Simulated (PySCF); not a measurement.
# Excited-state calculation, with input and output: C2H11ClSi3

- system: C2H11ClSi3
- method: TDA HSE06/cc-pVDZ, vertical, IEF-PCM benzene (non-equilibrium linear response), core orbitals frozen in the response (PySCF 2.14.0)

The geometry comes from this level: GFN2-xTB. It belongs to a series of runs on one base structure; here: solvent benzene; HSE06/cc-pVDZ; 25 states, TDA; grid level 3.

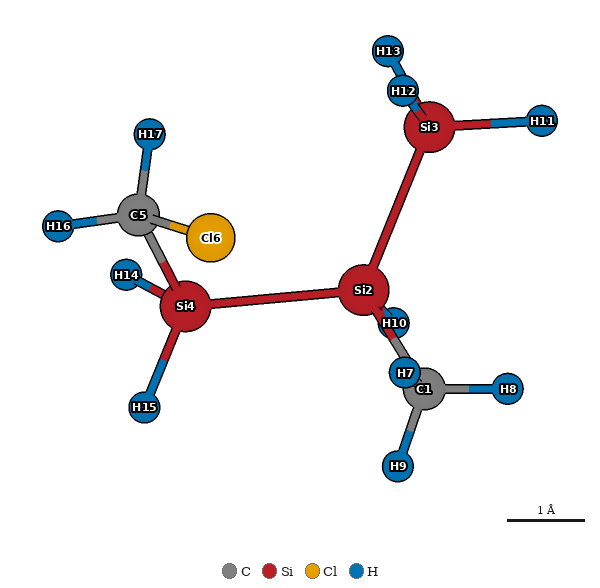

Fig. 1: The structure (ball-and-stick view, seen at a tilt; atoms are numbered from 1 in the order of the input). Bond lengths as drawn: C–Cl 1.79 Å, C–H 1.09 Å, C–Si 1.91 to 1.92 Å, H–Si 1.46 to 1.48 Å and Si–Si 2.33 Å.

**Input file**
```
{"job": {"kind": "uv", "xc": "HSE06", "basis": "cc-pVDZ", "solvent": "benzene", "nstates": 25, "ntriplets": 0, "tda": true, "grid": 3}, "charge": 0, "multiplicity": 1}
C     -1.097779     1.711873     1.017383
Si    -0.995984     0.381388    -0.348438
Si    -1.520036    -1.707809     0.538200
Si     1.084361     0.555044    -1.381238
C      2.295446    -0.606043    -0.450391
Cl     2.216275    -0.250162     1.297853
H     -0.365527     1.523065     1.797425
H     -2.078421     1.728052     1.485054
H     -0.906237     2.705920     0.622347
H     -2.009258     0.780886    -1.353604
H     -2.838941    -1.766796     1.175950
H     -0.555842    -2.150216     1.546802
H     -1.517830    -2.730683    -0.514280
H      1.167885     0.096687    -2.776627
H      1.739826     1.869113    -1.360843
H      3.332794    -0.470233    -0.744428
H      2.042269    -1.658053    -0.561073
```

The first line tells a small driver script what to run in PySCF; the rest is the geometry in Å.

Run as:
```bash
OMP_NUM_THREADS=1 python <driver script> task.json out
```

**Log**
```
coarse grid: 15488 points
cycle   1  E = -1410.8861970736  dE =  9.731e-02  |g| = 3.531e-01  |ddm| = 6.975e+00
cycle   2  E = -1410.8724405105  dE =  1.376e-02  |g| = 4.101e-01  |ddm| = 1.504e+00
cycle   3  E = -1410.9211011450  dE = -4.866e-02  |g| = 4.246e-02  |ddm| = 7.773e-01
cycle   4  E = -1410.9216545780  dE = -5.534e-04  |g| = 1.133e-02  |ddm| = 1.088e-01
cycle   5  E = -1410.9216939796  dE = -3.940e-05  |g| = 2.308e-03  |ddm| = 3.398e-02
cycle   6  E = -1410.9216957567  dE = -1.777e-06  |g| = 5.293e-04  |ddm| = 7.873e-03
final grid: 212544 points
cycle   7  E = -1410.9583491325  dE = -1.350e-05  |g| = 6.218e-03  |ddm| = 4.647e-02
cycle   8  E = -1410.9583387061  dE =  1.043e-05  |g| = 8.727e-03  |ddm| = 2.469e-02
cycle   9  E = -1410.9583593349  dE = -2.063e-05  |g| = 4.575e-04  |ddm| = 1.467e-02
cycle  10  E = -1410.9583593841  dE = -4.917e-08  |g| = 1.442e-04  |ddm| = 9.558e-04
cycle  11  E = -1410.9583593972  dE = -1.307e-08  |g| = 3.344e-05  |ddm| = 2.924e-04
cycle  12  E = -1410.9583593975  dE = -3.208e-10  |g| = 8.270e-06  |ddm| = 6.912e-05
```

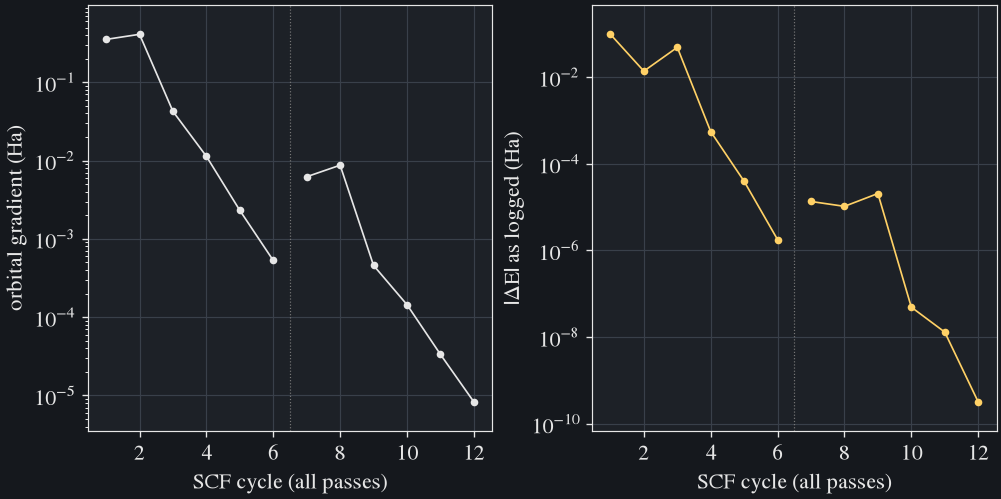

Fig. 2: Convergence of the self-consistent field: orbital gradient and size of the energy change against the SCF cycle. The dotted line marks the change from a coarse to the final integration grid. The first 6 cycles use a coarse grid, the final grid takes over at cycle 7, and the field converges after 12 cycles in all.

```
converged SCF energy = -1410.9583593975

Static polarisability (au): isotropic 128.903, principal 120.479 122.621 143.610

Singlet excitations
state   eV       nm        f      main configurations
  1   6.3052    196.6   0.01555   H->L 0.87, H-1->L 0.10
  2   6.5680    188.8   0.36509   H-1->L 0.80, H->L 0.09
  3   6.8604    180.7   0.01461   H-2->L 0.90
  4   6.9026    179.6   0.00102   H-3->L 0.90
  5   6.9441    178.5   0.04541   H->L+1 0.78
  6   7.0317    176.3   0.00557   H-1->L+1 0.75
  7   7.2464    171.1   0.00502   H-4->L 0.74, H-2->L+1 0.09, H->L+3 0.08
  8   7.2863    170.2   0.00613   H->L+3 0.71
  9   7.4694    166.0   0.08713   H->L+2 0.68, H-2->L+1 0.12
 10   7.5601    164.0   0.00556   H-3->L+1 0.47, H-2->L+1 0.34
 11   7.6150    162.8   0.03105   H-1->L+2 0.44, H-3->L+1 0.22, H->L+2 0.17
 12   7.7209    160.6   0.01415   H-1->L+3 0.35, H-3->L+3 0.19, H-2->L+3 0.14
 13   7.7514    160.0   0.09406   H-2->L+1 0.28, H-1->L+2 0.26, H-3->L+3 0.11
 14   7.9065    156.8   0.01814   H-2->L+2 0.29, H->L+4 0.17, H-5->L 0.15
 15   7.9472    156.0   0.04990   H->L+4 0.33, H-3->L+3 0.15, H-5->L 0.13
 16   7.9657    155.6   0.05664   H->L+4 0.36, H-5->L 0.36
 17   8.0009    155.0   0.06056   H-2->L+2 0.29, H-1->L+3 0.23, H-5->L 0.16
 18   8.1027    153.0   0.01294   H->L+5 0.54, H-1->L+4 0.21, H-4->L+1 0.11
 19   8.1400    152.3   0.14536   H-1->L+4 0.47, H->L+5 0.14, H-1->L+5 0.11
 20   8.1495    152.1   0.02378   H-3->L+2 0.72
 21   8.2133    151.0   0.03780   H-6->L 0.24, H-4->L+1 0.23, H-7->L 0.16
 22   8.2256    150.7   0.08256   H-7->L 0.27, H-6->L 0.21, H-4->L+1 0.16
 23   8.3077    149.2   0.13154   H-2->L+3 0.37, H-1->L+5 0.26, H-3->L+3 0.09
 24   8.3336    148.8   0.06128   H-7->L 0.29, H-6->L 0.20, H-2->L+4 0.18
 25   8.3941    147.7   0.18708   H-4->L+2 0.19, H-2->L+3 0.15, H-4->L+1 0.14
```

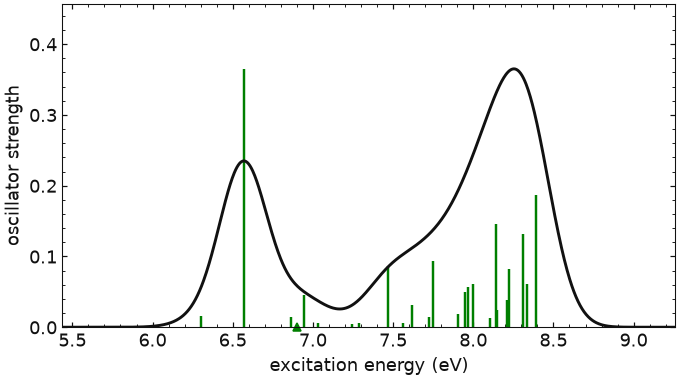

Fig. 3: Computed excitations as sticks (degenerate states added up, dark ones marked on the axis), with a Gaussian envelope of 0.35 eV full width at half maximum, scaled to the tallest. Of the 25 states the lowest lies at 6.31 eV (f = 0.016); the strongest line is at 6.57 eV, or 189 nm (f = 0.365).

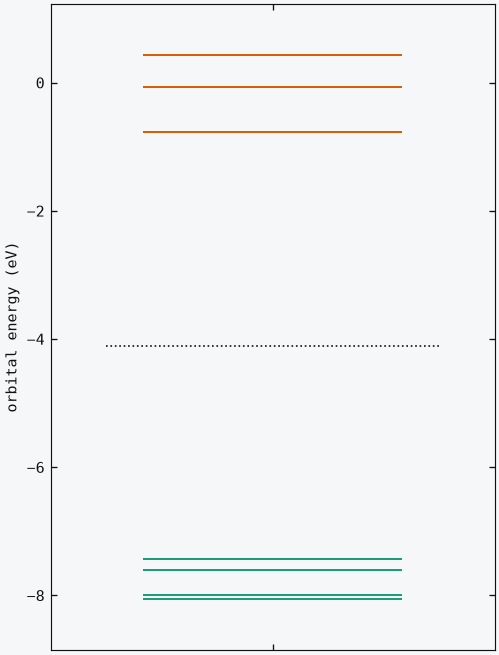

Fig. 4: Orbital energies near the frontier; the dotted line parts filled from empty levels, and levels within 0.02 eV of each other stand side by side. Highest filled −7.43 eV, lowest empty −0.78 eV, 6.65 eV apart.

**Key numbers**

- outcome: converged
- total energy: −1410.958359 hartree
- HOMO: −7.43 eV
- LUMO: −0.78 eV
- dipole moment: 1.08 D
- mean polarisability: 128.90 a.u.
- lowest excitation: 6.31 eV
- hardware: 1 CPU thread, shared host
- wall time: 33 s
- peak memory: 0.92 GiB

**Notes**

Settings noted for this run: solvent benzene; HSE06/cc-pVDZ; 25 states, TDA; grid level 3.

Hardware used: one thread of Intel Xeon Platinum 8488C. The machine was shared with other jobs.
